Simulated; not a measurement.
Run report: La4H, phonon calculation

The run: phonon calculation of La4H (C2/m, 5 atoms in the cell). Method and program: DFT PBE, scalar-relativistic, plane waves, PAW.

The structure was made by a generator, so it may or may not be a known phase. The run did not end well.

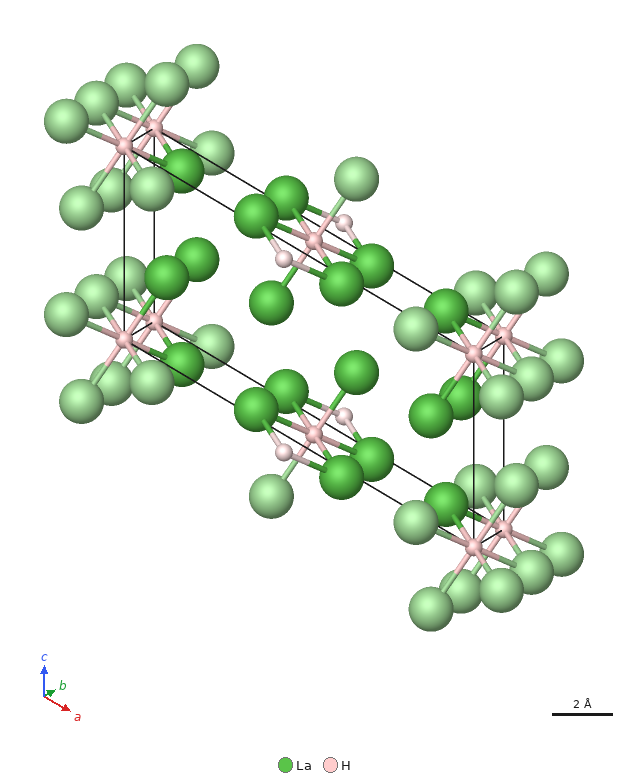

Fig. 1: The structure (ball-and-stick view of the cell 2 times as large as that of the calculation, set on its symmetry axes, seen slightly off an axis; neighbours outside the cell are drawn fainter). Near neighbours in the crystal (not all of them lie inside the picture): La has 1 H at 2.64 Å; La has 2 H at 2.66 Å; H has 6 La at 2.64 to 2.66 Å.

## Input
```yaml
crystal:
  lattice:
    - [6.9286283255, -1.9046182203, -0.0289316553]
    - [6.9286283255, 1.9046182203, -0.0289316553]
    - [-3.0982002236, 0.0, 5.8313775553]
  atoms:
    - { symbol: La, position: [0.1218723907, 0.1218723907, 0.4508346401] }
    - { symbol: La, position: [0.6222346144, 0.6222346144, 0.955828336] }
    - { symbol: La, position: [0.8781276093, 0.8781276093, 0.5491653599] }
    - { symbol: La, position: [0.3777653856, 0.3777653856, 0.044171664] }
    - { symbol: H, position: [0.0, 0.0, 0.0] }
basis:
  ecutwfc: 420
kpoints:
  mp_grid: { grid: [10, 10, 6] }
hamiltonian:
  xc: pbe
scf:
  occupations: { method: fermi_dirac, width: 0.15 }
output:
  eigenvalues: true
phonons:
  method: dfpt
  eigenvectors: true
```

Launch command:
```bash
dft run input.yaml --threads 1 --pin off --max-ram 3072MiB --backend cpu --events-out ev --progress --plain --runs-dir out
```

## What the program printed
```
band count auto-derived: 29 (N_el = 45.0; filled up to band 23; 28 by the electrons, moments and atoms)
zone centre: on kpoints.mp_grid the ground state, and the responses unless they are solved on pairs of k-points, stand on 172 of the mesh's 600 k-points, reduced under 2 symmetry operations, with k and −k counted as one. Each operation leaves every solved displacement unchanged or reverses it
Engine: dft, x86_64-unknown-linux-gnu
Pseudopotentials: kind: paw
Pseudopotential: La, paw, valence charge 11, recommended cutoff 420 eV (normal), La.paw
Pseudopotential: H, paw, valence charge 1, recommended cutoff 420 eV (normal), H.paw
Functional definition: PBE
  parameter kappa = 0.804
  parameter beta = 0.06672455060314922
  exchange = pbe_x(kappa = kappa, mu = beta*pi^2/3)
  correlation = pbe_c(beta = beta)
Crystal: 5 atoms, lattice volume = 153.565 Å³
Basis set: ecut = 420 eV, 2971 PW (Γ), exchange–correlation on 100×100×90 points (8 copies of the dense FFT grid, shifted against one another)
Bands: 29, of which v1, the nominal top of the filled ones, is band 23 counted from 1 (22 counted from 0)
Symmetry: 4 space group operations
k-points: 172 of 600 (irreducible under 2 space group operations, time reversal used)
Non-local potential: La, projectors of the file, l = 0: 3, l = 1: 2, l = 2: 2, l = 3: 3
Non-local potential: H, projectors of the file, l = 0: 2, l = 1: 1
PAW form: soft (Blöchl's): semilocal exchange-correlation on the pseudo side does not see the compensation charge
PAW one-centre angular grid: La, 590 points (default); XC on 64 Gauss nodes
PAW one-centre angular grid: H, 110 points (default); XC on 64 Gauss nodes
Initial density: superposition of atomic densities (neutral atoms: chi_scale 0, normalization atom), corrected by the library's trained network
Initial wavefunctions: pseudopotential atomic-orbital guess
Functional: x = pbe(κ = 0.804, μ = 0.2195149727645171), c = pbe(β = 0.06672455060314922)
SCF iter   1: F=—  HF=-25017.066289 eV  |F-HF|=—  |Δ(HF+E_count)|=         —  Δρ=2.91e-3  dr2=1.58e-2  ethr=1.77e-3  ⟨swp⟩=6.1  Hψ=52068  notcnv=0
automatic band count: the SCF goes on with 35 bands, as 29 were too few: the levels above may hold too much charge
preconditioner: auto → Kerker (q_TF=auto, 2.224 Å⁻¹)  [metal: Δε(μ)=0.006 eV  Ē_g=12.383 eV  σ=0.150 eV  W_gap=0.01  n_scr=34 (ndim 8)  ℏωp=18.2 eV  f_vac=0.000  D(μ)=7.51/eV (n_scr^D=74)]
SCF iter   2: F=—  HF=-25017.066502 eV  |F-HF|=—  |Δ(HF+E_count)|=   2.13e-4  Δρ=1.76e-3  dr2=5.07e-3  ethr=3.51e-5  ⟨swp⟩=2.3  Hψ=10915  notcnv=0
SCF iter   3: F=—  HF=-25017.067946 eV  |F-HF|=—  |Δ(HF+E_count)|=   1.44e-3  Δρ=3.66e-4  dr2=3.74e-4  ethr=1.13e-5  ⟨swp⟩=2.2  Hψ=8216  notcnv=0
SCF iter   4: F=—  HF=-25017.067933 eV  |F-HF|=—  |Δ(HF+E_count)|=   1.27e-5  Δρ=1.09e-4  dr2=2.25e-5  ethr=8.32e-7  ⟨swp⟩=2.2  Hψ=8902  notcnv=0
SCF iter   5: F=—  HF=-25017.067935 eV  |F-HF|=—  |Δ(HF+E_count)|=   1.19e-6  Δρ=2.96e-5  dr2=1.46e-6  ethr=4.99e-8  ⟨swp⟩=2.3  Hψ=10452  notcnv=0
SCF iter   6: F=—  HF=-25017.067824 eV  |F-HF|=—  |Δ(HF+E_count)|=   1.11e-4  Δρ=8.51e-6  dr2=1.19e-7  ethr=3.25e-9  ⟨swp⟩=3.4  Hψ=12388  notcnv=0
SCF iter   7: F=—  HF=-25017.067824 eV  |F-HF|=—  |Δ(HF+E_count)|=   3.75e-8  Δρ=1.44e-6  dr2=3.12e-9  ethr=2.65e-10  ⟨swp⟩=3.1  Hψ=11308  notcnv=0
SCF iter   8: F=—  HF=-25017.067824 eV  |F-HF|=—  |Δ(HF+E_count)|=   3.38e-9  Δρ=2.93e-7  dr2=1.46e-10  ethr=6.93e-12  ⟨swp⟩=3.2  Hψ=12288  notcnv=0
SCF iter   9: F=-25017.067824 eV  HF=-25017.067824 eV  |F-HF|=7.28e-12  |Δ(HF+E_count)|=   5.17e-9  Δρ=6.14e-8  dr2=6.27e-12  ethr=1.00e-12  ⟨swp⟩=8.6  Hψ=41142  notcnv=0
SCF 1 converged in 9 iterations: F = -25017.067824 eV  dr2 = 6.27e-12
  Residual-converged pass: ⟨swp⟩=1.3  Hψ=6775  notcnv=0  max |occ|·‖R‖ = 7.0e-9 eV (tolerance 1.0e-8 eV)  dr2=6.27e-12  dr2_onsite=2.83e-13  max |Δocc| = 1.4e-10
  greatest PAW one-centre occupation: 0.974 electrons in one spin orbital (limit 2), on the La atom at site 2 (counted from 0), in its partial waves of l = 0
```

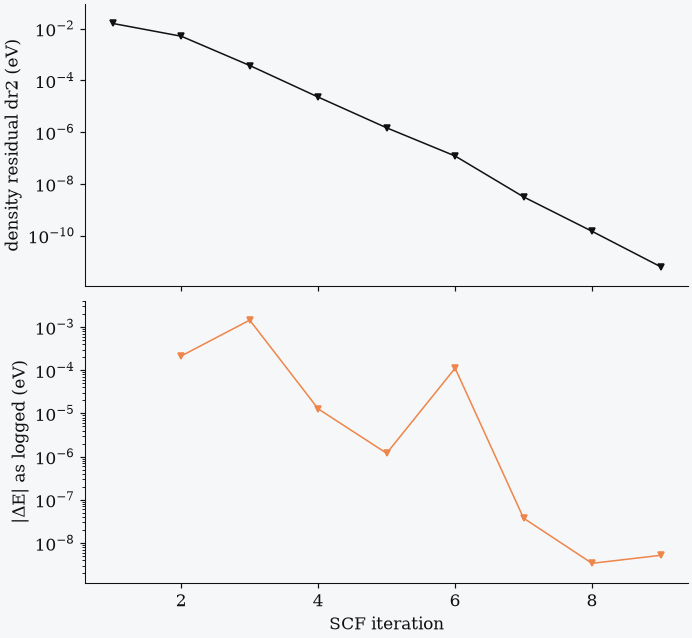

Fig. 2: Convergence of the self-consistent field: density residual dr2 and size of the energy change against the SCF iteration. The run ended after 9 iterations.

```
DFPT response loops at Γ: preconditioner auto → Kerker (q_TF=auto, 2.224 Å⁻¹) (partly filled bands, converged f_vac=0.000); β = 1.00, the filter's whole step (`scf.mixing.beta` (0.50) is not read by the response loops under this deck's `scf.mixing.preconditioner`; to damp them name `kerker` or `kerker_dos`, under which they read `scf.mixing.beta`, and type it under 1.00, their step now; both keys bind the ground state too); Broyden in place of MSR1
the run's response loops start from zero, take more passes and end by a threshold: the memory limit or budget leaves too little room for the subspace of the ground state's own states beside the solves, or none could be made (phonons.method)
```

## What the run reported

- outcome: stopped at the time limit
- space group (tolerance 0.01 Å): C2/m (12)
- hardware: 1 thread of Intel Xeon @ 2.90GHz (Ice Lake), 128 GiB of memory available, shared host
- wall time: 8.4 min
- peak memory: 2.8 GiB

## What went wrong

The run was cut off by its time limit, so the output is incomplete. Results for this metal are sensitive to the k-point mesh.
